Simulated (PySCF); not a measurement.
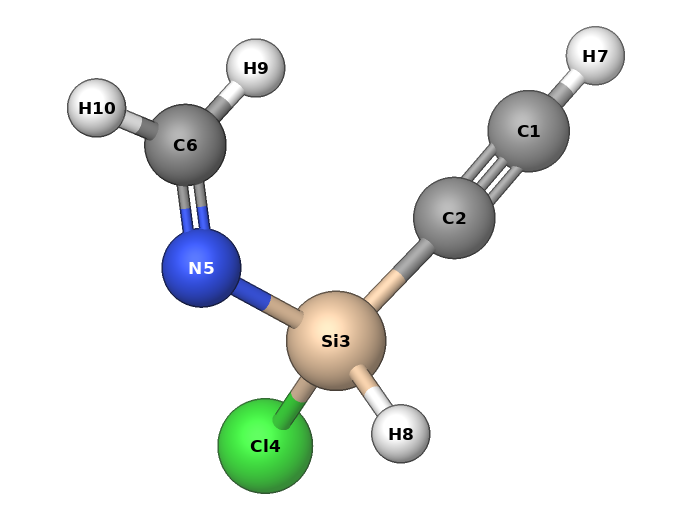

Computed geometry: PBE0-D3(BJ)/def2-SVP optimisation. No frequency run is at hand to confirm it as a minimum. Method: delta-SCF UKS SCAN, pcX-2 on the ionised atom, pcseg-1 elsewhere, non-relativistic (PySCF 2.14.0).

Give the core-electron binding energies (to vacuum; p and d levels without spin–orbit splitting) of C1 1s, C2 1s, Si3 1s, Si3 2p, Cl4 1s, Cl4 2p, N5 1s, C6 1s.

| atom | level | binding energy (eV) |
| --- | --- | --- |
| C1 | 1s | 290.8 |
| C2 | 1s | 290.5 |
| Si3 | 1s | 1843.8 |
| Si3 | 2p | 108.4 |
| Cl4 | 1s | 2818.4 |
| Cl4 | 2p | 206.4 |
| N5 | 1s | 404.6 |
| C6 | 1s | 292.4 |

The PySCF run behind this (10 atoms in its input) took 36 s on one thread of Intel Xeon Platinum 8488C, with a peak memory of 0.58 GiB. The host was shared, so the time is rough.
